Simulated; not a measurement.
**Molecular dynamics, with input and output: BH$_{4}$Cl (part 1 of 5)**

The run: molecular dynamics of BH$_{4}$Cl. Method and program: RKS BLYP-D4/def2-SVP.

It belongs to a series of runs on one base structure; here: dynamics from the highest image of the converged band. Figures and captions count atoms from 1; the log counts them from 0 in places.

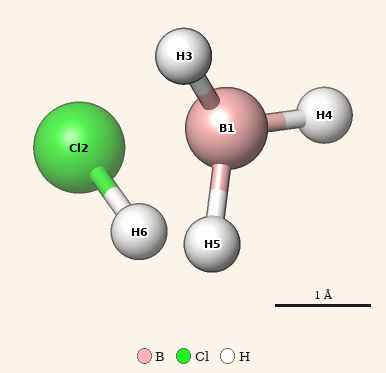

**Figure 1.** The structure as given in the input (ball-and-stick view, seen at a tilt; atoms are numbered from 1 in the order of the input).

The input:
```yaml
crystal:
  periodic: [false, false, false]
  atoms:
    - { symbol: B, position_ang: [0.015369, -0.272435, 0.012322] }
    - { symbol: Cl, position_ang: [-0.002156, 0.049109, 2.171221] }
    - { symbol: H, position_ang: [1.076387, 0.151973, -0.364613] }
    - { symbol: H, position_ang: [-1.069147, 0.080533, -0.371358] }
    - { symbol: H, position_ang: [0.057281, -1.546178, 0.163397] }
    - { symbol: H, position_ang: [0.040066, -1.1336, 1.245331] }
basis:
  gaussian: { orbitals: def2-SVP }
hamiltonian:
  xc: blyp
  dispersion: d4
md:
  timestep: 0.5
  n_steps: 200
  ensemble: nve
  temperature: 100.0
  initial_velocities: maxwell_boltzmann
  seed: 5886
```

Hardware: 1 thread of Arm Neoverse V2, 24 GiB of memory available, shared host.

Run as:
```bash
dft run input.yaml --threads 1 --pin off --max-ram 2048MiB --backend cpu --events-out ev --progress --plain --runs-dir out
```

Log:
```
Engine: dft, aarch64-unknown-linux-gnu
Functional definition: BLYP
  parameter beta = 0.0042
  parameter a = 0.04918
  parameter b = 0.132
  parameter c = 0.2533
  parameter d = 0.349
  exchange = b88_x(beta = beta)
  correlation = lyp_c(a = a, b = b, c = c, d = d)
581 factors; their error is unknown
mean field evaluation 1: about -13254.4251 eV, gradient 2.8e1 eV
mean field evaluation 2: about -13251.5600 eV, gradient 3.9e1 eV
mean field evaluation 4: about -13257.3664 eV, gradient 2.1e0 eV
mean field evaluation 8: about -13257.3553 eV, gradient 2.9e-2 eV
mean field -13257.35528516 eV, -487.1988205714 hartree, gradient 4.0e-5 eV, S^2 0.000000; 0 other end points of the search recorded, 0 dependent functions left out
the calculation of the forces begins
reference -13257.35553771 eV, -487.1988298524 hartree; 13, 13 occupied and 39, 39 virtual orbitals, 581 factors
md step     0: t =     0.00 fs  T =   100.0 K  F+E_penalty+E_count = -13257.51091838 eV  E_kin = 0.051704 eV  conserved = -13257.45921438 eV  (22 SCF iters)
these checks for a lower state are left out or cut short: starts, cluster_reference, orbital_swaps, neighbouring_geometries, increment
581 factors; their error is unknown
mean field evaluation 16: about -13257.3785 eV, gradient 6.1e-4 eV
mean field -13257.35465296 eV, -487.1987973385 hartree, gradient 1.0e-5 eV, S^2 0.000000; 0 other end points of the search recorded, 0 dependent functions left out
the calculation of the forces begins
reference -13257.35490551 eV, -487.1988066195 hartree; 13, 13 occupied and 39, 39 virtual orbitals, 581 factors
md step     1: t =     0.50 fs  T =    98.9 K  F+E_penalty+E_count = -13257.51036675 eV  E_kin = 0.051159 eV  conserved = -13257.45920763 eV  (28 SCF iters)
[... from here on the SCF iterations and repeated set-up lines of each step are left out, up to the last step ...]
md step     2: t =     1.00 fs  T =    96.0 K  F+E_penalty+E_count = -13257.50881968 eV  E_kin = 0.049629 eV  conserved = -13257.45919059 eV  (28 SCF iters)
md step     3: t =     1.50 fs  T =    91.6 K  F+E_penalty+E_count = -13257.50654290 eV  E_kin = 0.047376 eV  conserved = -13257.45916691 eV  (28 SCF iters)
md step     4: t =     2.00 fs  T =    86.6 K  F+E_penalty+E_count = -13257.50390731 eV  E_kin = 0.044766 eV  conserved = -13257.45914168 eV  (28 SCF iters)
md step     5: t =     2.50 fs  T =    81.6 K  F+E_penalty+E_count = -13257.50130926 eV  E_kin = 0.042189 eV  conserved = -13257.45912023 eV  (28 SCF iters)
md step     6: t =     3.00 fs  T =    77.3 K  F+E_penalty+E_count = -13257.49908721 eV  E_kin = 0.039980 eV  conserved = -13257.45910684 eV  (28 SCF iters)
md step     7: t =     3.50 fs  T =    74.2 K  F+E_penalty+E_count = -13257.49745454 eV  E_kin = 0.038351 eV  conserved = -13257.45910377 eV  (28 SCF iters)
md step     8: t =     4.00 fs  T =    72.2 K  F+E_penalty+E_count = -13257.49646409 eV  E_kin = 0.037353 eV  conserved = -13257.45911065 eV  (28 SCF iters)
md step     9: t =     4.50 fs  T =    71.3 K  F+E_penalty+E_count = -13257.49601279 eV  E_kin = 0.036888 eV  conserved = -13257.45912479 eV  (28 SCF iters)
md step    10: t =     5.00 fs  T =    71.1 K  F+E_penalty+E_count = -13257.49588364 eV  E_kin = 0.036742 eV  conserved = -13257.45914179 eV  (28 SCF iters)
md step    11: t =     5.50 fs  T =    70.9 K  F+E_penalty+E_count = -13257.49581381 eV  E_kin = 0.036657 eV  conserved = -13257.45915671 eV  (28 SCF iters)
md step    12: t =     6.00 fs  T =    70.4 K  F+E_penalty+E_count = -13257.49557167 eV  E_kin = 0.036406 eV  conserved = -13257.45916554 eV  (28 SCF iters)
md step    13: t =     6.50 fs  T =    69.4 K  F+E_penalty+E_count = -13257.49502235 eV  E_kin = 0.035857 eV  conserved = -13257.45916541 eV  (28 SCF iters)
md step    14: t =     7.00 fs  T =    67.7 K  F+E_penalty+E_count = -13257.49416924 eV  E_kin = 0.035013 eV  conserved = -13257.45915611 eV  (28 SCF iters)
md step    15: t =     7.50 fs  T =    65.8 K  F+E_penalty+E_count = -13257.49315931 eV  E_kin = 0.034020 eV  conserved = -13257.45913952 eV  (24 SCF iters)
md step    16: t =     8.00 fs  T =    64.1 K  F+E_penalty+E_count = -13257.49225410 eV  E_kin = 0.033135 eV  conserved = -13257.45911926 eV  (28 SCF iters)
md step    17: t =     8.50 fs  T =    63.2 K  F+E_penalty+E_count = -13257.49177308 eV  E_kin = 0.032673 eV  conserved = -13257.45909983 eV  (28 SCF iters)
md step    18: t =     9.00 fs  T =    63.7 K  F+E_penalty+E_count = -13257.49202277 eV  E_kin = 0.032937 eV  conserved = -13257.45908559 eV  (28 SCF iters)
md step    19: t =     9.50 fs  T =    66.0 K  F+E_penalty+E_count = -13257.49322809 eV  E_kin = 0.034148 eV  conserved = -13257.45907974 eV  (28 SCF iters)
md step    20: t =    10.00 fs  T =    70.4 K  F+E_penalty+E_count = -13257.49548198 eV  E_kin = 0.036398 eV  conserved = -13257.45908357 eV  (28 SCF iters)
md step    21: t =    10.50 fs  T =    76.6 K  F+E_penalty+E_count = -13257.49872468 eV  E_kin = 0.039628 eV  conserved = -13257.45909623 eV  (28 SCF iters)
md step    22: t =    11.00 fs  T =    84.4 K  F+E_penalty+E_count = -13257.50275716 eV  E_kin = 0.043642 eV  conserved = -13257.45911497 eV  (28 SCF iters)
md step    23: t =    11.50 fs  T =    93.1 K  F+E_penalty+E_count = -13257.50728473 eV  E_kin = 0.048149 eV  conserved = -13257.45913579 eV  (28 SCF iters)
md step    24: t =    12.00 fs  T =   102.2 K  F+E_penalty+E_count = -13257.51197996 eV  E_kin = 0.052826 eV  conserved = -13257.45915445 eV  (28 SCF iters)
md step    25: t =    12.50 fs  T =   111.0 K  F+E_penalty+E_count = -13257.51654993 eV  E_kin = 0.057383 eV  conserved = -13257.45916737 eV  (28 SCF iters)
md step    26: t =    13.00 fs  T =   119.2 K  F+E_penalty+E_count = -13257.52079264 eV  E_kin = 0.061620 eV  conserved = -13257.45917231 eV  (28 SCF iters)
md step    27: t =    13.50 fs  T =   126.6 K  F+E_penalty+E_count = -13257.52463125 eV  E_kin = 0.065462 eV  conserved = -13257.45916919 eV  (28 SCF iters)
md step    28: t =    14.00 fs  T =   133.4 K  F+E_penalty+E_count = -13257.52811821 eV  E_kin = 0.068959 eV  conserved = -13257.45915937 eV  (28 SCF iters, 3 dispersion substeps)
md step    29: t =    14.50 fs  T =   139.8 K  F+E_penalty+E_count = -13257.53141171 eV  E_kin = 0.072266 eV  conserved = -13257.45914580 eV  (28 SCF iters, 3 dispersion substeps)
md step    30: t =    15.00 fs  T =   146.2 K  F+E_penalty+E_count = -13257.53472946 eV  E_kin = 0.075597 eV  conserved = -13257.45913213 eV  (28 SCF iters, 3 dispersion substeps)
md step    31: t =    15.50 fs  T =   153.1 K  F+E_penalty+E_count = -13257.53829134 eV  E_kin = 0.079170 eV  conserved = -13257.45912165 eV  (28 SCF iters, 3 dispersion substeps)
md step    32: t =    16.00 fs  T =   160.8 K  F+E_penalty+E_count = -13257.54226531 eV  E_kin = 0.083148 eV  conserved = -13257.45911695 eV  (28 SCF iters, 3 dispersion substeps)
md step    33: t =    16.50 fs  T =   169.4 K  F+E_penalty+E_count = -13257.54672717 eV  E_kin = 0.087608 eV  conserved = -13257.45911910 eV  (24 SCF iters, 3 dispersion substeps)
md step    34: t =    17.00 fs  T =   178.9 K  F+E_penalty+E_count = -13257.55164374 eV  E_kin = 0.092516 eV  conserved = -13257.45912751 eV  (27 SCF iters, 3 dispersion substeps)
md step    35: t =    17.50 fs  T =   189.0 K  F+E_penalty+E_count = -13257.55688162 eV  E_kin = 0.097741 eV  conserved = -13257.45914026 eV  (27 SCF iters, 3 dispersion substeps)
md step    36: t =    18.00 fs  T =   199.4 K  F+E_penalty+E_count = -13257.56223860 eV  E_kin = 0.103084 eV  conserved = -13257.45915452 eV  (27 SCF iters, 3 dispersion substeps)
md step    37: t =    18.50 fs  T =   209.5 K  F+E_penalty+E_count = -13257.56748970 eV  E_kin = 0.108323 eV  conserved = -13257.45916683 eV  (27 SCF iters, 3 dispersion substeps)
md step    38: t =    19.00 fs  T =   219.1 K  F+E_penalty+E_count = -13257.57243888 eV  E_kin = 0.113264 eV  conserved = -13257.45917460 eV  (27 SCF iters, 3 dispersion substeps)
md step    39: t =    19.50 fs  T =   227.8 K  F+E_penalty+E_count = -13257.57696243 eV  E_kin = 0.117786 eV  conserved = -13257.45917598 eV  (27 SCF iters, 3 dispersion substeps)
md step    40: t =    20.00 fs  T =   235.7 K  F+E_penalty+E_count = -13257.58103662 eV  E_kin = 0.121866 eV  conserved = -13257.45917084 eV  (27 SCF iters, 3 dispersion substeps)
md step    41: t =    20.50 fs  T =   242.9 K  F+E_penalty+E_count = -13257.58474102 eV  E_kin = 0.125581 eV  conserved = -13257.45916047 eV  (27 SCF iters, 3 dispersion substeps)
md step    42: t =    21.00 fs  T =   249.7 K  F+E_penalty+E_count = -13257.58823761 eV  E_kin = 0.129090 eV  conserved = -13257.45914763 eV  (27 SCF iters, 3 dispersion substeps)
md step    43: t =    21.50 fs  T =   256.4 K  F+E_penalty+E_count = -13257.59172913 eV  E_kin = 0.132594 eV  conserved = -13257.45913538 eV  (27 SCF iters, 3 dispersion substeps)
md step    44: t =    22.00 fs  T =   263.6 K  F+E_penalty+E_count = -13257.59540894 eV  E_kin = 0.136282 eV  conserved = -13257.45912682 eV  (26 SCF iters, 3 dispersion substeps)
md step    45: t =    22.50 fs  T =   271.3 K  F+E_penalty+E_count = -13257.59941352 eV  E_kin = 0.140290 eV  conserved = -13257.45912397 eV  (26 SCF iters, 3 dispersion substeps)
md step    46: t =    23.00 fs  T =   279.8 K  F+E_penalty+E_count = -13257.60379090 eV  E_kin = 0.144664 eV  conserved = -13257.45912720 eV  (27 SCF iters, 3 dispersion substeps)
md step    47: t =    23.50 fs  T =   288.9 K  F+E_penalty+E_count = -13257.60849297 eV  E_kin = 0.149357 eV  conserved = -13257.45913575 eV  (26 SCF iters, 3 dispersion substeps)
md step    48: t =    24.00 fs  T =   298.3 K  F+E_penalty+E_count = -13257.61339082 eV  E_kin = 0.154244 eV  conserved = -13257.45914724 eV  (27 SCF iters, 3 dispersion substeps)
md step    49: t =    24.50 fs  T =   307.8 K  F+E_penalty+E_count = -13257.61831032 eV  E_kin = 0.159151 eV  conserved = -13257.45915884 eV  (27 SCF iters, 3 dispersion substeps)
md step    50: t =    25.00 fs  T =   317.0 K  F+E_penalty+E_count = -13257.62307619 eV  E_kin = 0.163908 eV  conserved = -13257.45916796 eV  (26 SCF iters, 3 dispersion substeps)
md step    51: t =    25.50 fs  T =   325.7 K  F+E_penalty+E_count = -13257.62755386 eV  E_kin = 0.168381 eV  conserved = -13257.45917253 eV  (23 SCF iters, 3 dispersion substeps)
md step    52: t =    26.00 fs  T =   333.6 K  F+E_penalty+E_count = -13257.63168006 eV  E_kin = 0.172508 eV  conserved = -13257.45917186 eV  (25 SCF iters, 3 dispersion substeps)
md step    53: t =    26.50 fs  T =   341.0 K  F+E_penalty+E_count = -13257.63547449 eV  E_kin = 0.176308 eV  conserved = -13257.45916646 eV  (25 SCF iters, 3 dispersion substeps)
md step    54: t =    27.00 fs  T =   347.9 K  F+E_penalty+E_count = -13257.63903185 eV  E_kin = 0.179874 eV  conserved = -13257.45915793 eV  (25 SCF iters, 3 dispersion substeps)
md step    55: t =    27.50 fs  T =   354.6 K  F+E_penalty+E_count = -13257.64249666 eV  E_kin = 0.183348 eV  conserved = -13257.45914850 eV  (25 SCF iters, 3 dispersion substeps)
md step    56: t =    28.00 fs  T =   361.5 K  F+E_penalty+E_count = -13257.64602759 eV  E_kin = 0.186887 eV  conserved = -13257.45914049 eV  (23 SCF iters, 3 dispersion substeps)
md step    57: t =    28.50 fs  T =   368.7 K  F+E_penalty+E_count = -13257.64976006 eV  E_kin = 0.190624 eV  conserved = -13257.45913581 eV  (23 SCF iters, 3 dispersion substeps)
md step    58: t =    29.00 fs  T =   376.5 K  F+E_penalty+E_count = -13257.65377547 eV  E_kin = 0.194640 eV  conserved = -13257.45913556 eV  (23 SCF iters, 3 dispersion substeps)
md step    59: t =    29.50 fs  T =   384.8 K  F+E_penalty+E_count = -13257.65808385 eV  E_kin = 0.198944 eV  conserved = -13257.45913973 eV  (23 SCF iters, 3 dispersion substeps)
md step    60: t =    30.00 fs  T =   393.5 K  F+E_penalty+E_count = -13257.66262307 eV  E_kin = 0.203476 eV  conserved = -13257.45914735 eV  (23 SCF iters, 3 dispersion substeps)
md step    61: t =    30.50 fs  T =   402.5 K  F+E_penalty+E_count = -13257.66727417 eV  E_kin = 0.208118 eV  conserved = -13257.45915661 eV  (23 SCF iters, 3 dispersion substeps)
md step    62: t =    31.00 fs  T =   411.4 K  F+E_penalty+E_count = -13257.67188963 eV  E_kin = 0.212724 eV  conserved = -13257.45916531 eV  (23 SCF iters, 3 dispersion substeps)
md step    63: t =    31.50 fs  T =   420.0 K  F+E_penalty+E_count = -13257.67632864 eV  E_kin = 0.217157 eV  conserved = -13257.45917121 eV  (23 SCF iters, 3 dispersion substeps)
md step    64: t =    32.00 fs  T =   428.1 K  F+E_penalty+E_count = -13257.68049215 eV  E_kin = 0.221319 eV  conserved = -13257.45917268 eV  (23 SCF iters, 3 dispersion substeps)
md step    65: t =    32.50 fs  T =   435.5 K  F+E_penalty+E_count = -13257.68434898 eV  E_kin = 0.225180 eV  conserved = -13257.45916910 eV  (23 SCF iters, 3 dispersion substeps)
md step    66: t =    33.00 fs  T =   442.5 K  F+E_penalty+E_count = -13257.68794562 eV  E_kin = 0.228784 eV  conserved = -13257.45916119 eV  (23 SCF iters, 3 dispersion substeps)
md step    67: t =    33.50 fs  T =   449.2 K  F+E_penalty+E_count = -13257.69139538 eV  E_kin = 0.232244 eV  conserved = -13257.45915094 eV  (23 SCF iters, 3 dispersion substeps)
md step    68: t =    34.00 fs  T =   455.9 K  F+E_penalty+E_count = -13257.69484762 eV  E_kin = 0.235706 eV  conserved = -13257.45914117 eV  (23 SCF iters, 3 dispersion substeps)
md step    69: t =    34.50 fs  T =   462.8 K  F+E_penalty+E_count = -13257.69844430 eV  E_kin = 0.239310 eV  conserved = -13257.45913479 eV  (22 SCF iters, 3 dispersion substeps)
md step    70: t =    35.00 fs  T =   470.3 K  F+E_penalty+E_count = -13257.70227574 eV  E_kin = 0.243142 eV  conserved = -13257.45913391 eV  (22 SCF iters, 3 dispersion substeps)
md step    71: t =    35.50 fs  T =   478.1 K  F+E_penalty+E_count = -13257.70634892 eV  E_kin = 0.247210 eV  conserved = -13257.45913922 eV  (23 SCF iters, 3 dispersion substeps)
md step    72: t =    36.00 fs  T =   486.3 K  F+E_penalty+E_count = -13257.71057813 eV  E_kin = 0.251428 eV  conserved = -13257.45914974 eV  (22 SCF iters, 3 dispersion substeps)
md step    73: t =    36.50 fs  T =   494.4 K  F+E_penalty+E_count = -13257.71480125 eV  E_kin = 0.255638 eV  conserved = -13257.45916306 eV  (22 SCF iters, 3 dispersion substeps)
md step    74: t =    37.00 fs  T =   502.2 K  F+E_penalty+E_count = -13257.71881740 eV  E_kin = 0.259641 eV  conserved = -13257.45917612 eV  (23 SCF iters, 3 dispersion substeps)
md step    75: t =    37.50 fs  T =   509.1 K  F+E_penalty+E_count = -13257.72243481 eV  E_kin = 0.263249 eV  conserved = -13257.45918597 eV  (23 SCF iters, 3 dispersion substeps)
md step    76: t =    38.00 fs  T =   515.1 K  F+E_penalty+E_count = -13257.72551564 eV  E_kin = 0.266325 eV  conserved = -13257.45919074 eV  (23 SCF iters, 3 dispersion substeps)
md step    77: t =    38.50 fs  T =   519.9 K  F+E_penalty+E_count = -13257.72800472 eV  E_kin = 0.268815 eV  conserved = -13257.45918997 eV  (23 SCF iters, 3 dispersion substeps)
md step    78: t =    39.00 fs  T =   523.7 K  F+E_penalty+E_count = -13257.72993565 eV  E_kin = 0.270751 eV  conserved = -13257.45918471 eV  (23 SCF iters, 3 dispersion substeps)
md step    79: t =    39.50 fs  T =   526.5 K  F+E_penalty+E_count = -13257.73141378 eV  E_kin = 0.272237 eV  conserved = -13257.45917704 eV  (23 SCF iters, 3 dispersion substeps)
md step    80: t =    40.00 fs  T =   528.8 K  F+E_penalty+E_count = -13257.73258264 eV  E_kin = 0.273413 eV  conserved = -13257.45916941 eV  (23 SCF iters, 3 dispersion substeps)
md step    81: t =    40.50 fs  T =   530.8 K  F+E_penalty+E_count = -13257.73358379 eV  E_kin = 0.274420 eV  conserved = -13257.45916402 eV  (22 SCF iters, 3 dispersion substeps)
md step    82: t =    41.00 fs  T =   532.6 K  F+E_penalty+E_count = -13257.73452069 eV  E_kin = 0.275358 eV  conserved = -13257.45916231 eV  (22 SCF iters, 3 dispersion substeps)
md step    83: t =    41.50 fs  T =   534.3 K  F+E_penalty+E_count = -13257.73543389 eV  E_kin = 0.276269 eV  conserved = -13257.45916478 eV  (22 SCF iters, 3 dispersion substeps)
md step    84: t =    42.00 fs  T =   536.0 K  F+E_penalty+E_count = -13257.73629168 eV  E_kin = 0.277121 eV  conserved = -13257.45917102 eV  (22 SCF iters, 3 dispersion substeps)
md step    85: t =    42.50 fs  T =   537.3 K  F+E_penalty+E_count = -13257.73699599 eV  E_kin = 0.277816 eV  conserved = -13257.45917974 eV  (22 SCF iters, 3 dispersion substeps)
md step    86: t =    43.00 fs  T =   538.1 K  F+E_penalty+E_count = -13257.73740206 eV  E_kin = 0.278213 eV  conserved = -13257.45918932 eV  (22 SCF iters, 3 dispersion substeps)
md step    87: t =    43.50 fs  T =   538.0 K  F+E_penalty+E_count = -13257.73734703 eV  E_kin = 0.278149 eV  conserved = -13257.45919764 eV  (22 SCF iters, 3 dispersion substeps)
md step    88: t =    44.00 fs  T =   536.7 K  F+E_penalty+E_count = -13257.73668390 eV  E_kin = 0.277481 eV  conserved = -13257.45920265 eV  (22 SCF iters, 3 dispersion substeps)
md step    89: t =    44.50 fs  T =   534.0 K  F+E_penalty+E_count = -13257.73531445 eV  E_kin = 0.276112 eV  conserved = -13257.45920280 eV  (22 SCF iters, 3 dispersion substeps)
md step    90: t =    45.00 fs  T =   530.0 K  F+E_penalty+E_count = -13257.73321455 eV  E_kin = 0.274017 eV  conserved = -13257.45919749 eV  (22 SCF iters, 3 dispersion substeps)
md step    91: t =    45.50 fs  T =   524.6 K  F+E_penalty+E_count = -13257.73044523 eV  E_kin = 0.271258 eV  conserved = -13257.45918727 eV  (22 SCF iters, 3 dispersion substeps)
md step    92: t =    46.00 fs  T =   518.3 K  F+E_penalty+E_count = -13257.72714471 eV  E_kin = 0.267971 eV  conserved = -13257.45917397 eV  (23 SCF iters, 3 dispersion substeps)
md step    93: t =    46.50 fs  T =   511.3 K  F+E_penalty+E_count = -13257.72350068 eV  E_kin = 0.264340 eV  conserved = -13257.45916038 eV  (22 SCF iters, 3 dispersion substeps)
md step    94: t =    47.00 fs  T =   503.9 K  F+E_penalty+E_count = -13257.71970776 eV  E_kin = 0.260558 eV  conserved = -13257.45914953 eV  (22 SCF iters, 3 dispersion substeps)
md step    95: t =    47.50 fs  T =   496.6 K  F+E_penalty+E_count = -13257.71592156 eV  E_kin = 0.256778 eV  conserved = -13257.45914375 eV  (22 SCF iters, 3 dispersion substeps)
md step    96: t =    48.00 fs  T =   489.5 K  F+E_penalty+E_count = -13257.71222323 eV  E_kin = 0.253079 eV  conserved = -13257.45914388 eV  (22 SCF iters, 3 dispersion substeps)
md step    97: t =    48.50 fs  T =   482.5 K  F+E_penalty+E_count = -13257.70860637 eV  E_kin = 0.249457 eV  conserved = -13257.45914903 eV  (22 SCF iters, 3 dispersion substeps)
md step    98: t =    49.00 fs  T =   475.5 K  F+E_penalty+E_count = -13257.70499086 eV  E_kin = 0.245834 eV  conserved = -13257.45915680 eV  (22 SCF iters, 3 dispersion substeps)
md step    99: t =    49.50 fs  T =   468.2 K  F+E_penalty+E_count = -13257.70125940 eV  E_kin = 0.242095 eV  conserved = -13257.45916408 eV  (22 SCF iters, 3 dispersion substeps)
md step   100: t =    50.00 fs  T =   460.6 K  F+E_penalty+E_count = -13257.69730488 eV  E_kin = 0.238137 eV  conserved = -13257.45916804 eV  (22 SCF iters, 3 dispersion substeps)
md step   101: t =    50.50 fs  T =   452.4 K  F+E_penalty+E_count = -13257.69307324 eV  E_kin = 0.233906 eV  conserved = -13257.45916699 eV  (22 SCF iters, 3 dispersion substeps)
md step   102: t =    51.00 fs  T =   443.7 K  F+E_penalty+E_count = -13257.68858919 eV  E_kin = 0.229428 eV  conserved = -13257.45916079 eV  (22 SCF iters, 3 dispersion substeps)
md step   103: t =    51.50 fs  T =   434.8 K  F+E_penalty+E_count = -13257.68395779 eV  E_kin = 0.224807 eV  conserved = -13257.45915082 eV  (22 SCF iters, 3 dispersion substeps)
md step   104: t =    52.00 fs  T =   425.9 K  F+E_penalty+E_count = -13257.67934251 eV  E_kin = 0.220203 eV  conserved = -13257.45913945 eV  (22 SCF iters, 3 dispersion substeps)
md step   105: t =    52.50 fs  T =   417.4 K  F+E_penalty+E_count = -13257.67492713 eV  E_kin = 0.215798 eV  conserved = -13257.45912939 eV  (22 SCF iters, 3 dispersion substeps)
md step   106: t =    53.00 fs  T =   409.5 K  F+E_penalty+E_count = -13257.67087234 eV  E_kin = 0.211749 eV  conserved = -13257.45912313 eV  (22 SCF iters, 3 dispersion substeps)
md step   107: t =    53.50 fs  T =   402.6 K  F+E_penalty+E_count = -13257.66727765 eV  E_kin = 0.208156 eV  conserved = -13257.45912206 eV  (22 SCF iters, 3 dispersion substeps)
```

Cost: the BLYP-D4/def2-SVP dynamics run behind this (6 atoms in its input) took 2.4 min on one thread of Arm Neoverse V2. The machine was shared with other jobs. The program was a development build.
